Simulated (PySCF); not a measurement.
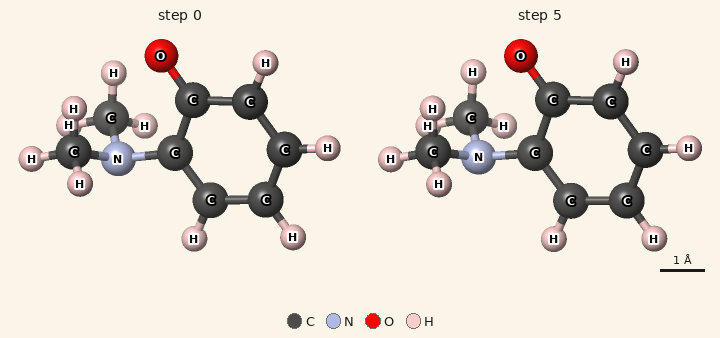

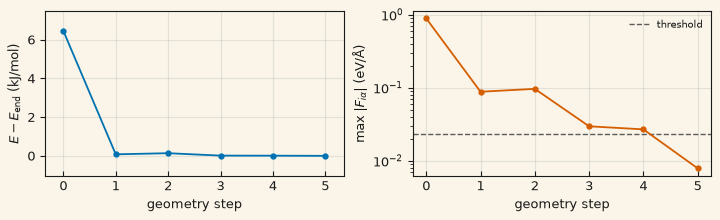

First and last geometry of a relaxation of C₈H₁₀NO (charge −1), with the history of the run. The picture is a ball-and-stick view, seen at a tilt.

The start comes from GFN2-xTB.

Computed with PBE0-D3(BJ)/def2-SVP geometry optimisation, gas phase in PySCF. 

What do the curves and the structures tell?

Answer. It converged. After 5 geometry steps the energy has fallen by 6.45 kJ/mol. The largest force component goes from 0.89 to 0.0079 eV/Å. The largest moves after the best rigid fit, 0.044 Å, are those of H atoms. By element the largest moves are H 0.044 Å, N 0.042 Å, C 0.032 Å, O 0.012 Å. Among the contacts that change: C–C 1.439 → 1.455 Å, C–C 1.373 → 1.387 Å, C–C 1.430 → 1.444 Å, C–N 1.451 → 1.438 Å. The run took of the order of 3 core-minutes on a shared host.

Limits of the set-up: the basis has no diffuse functions, which an anion needs.
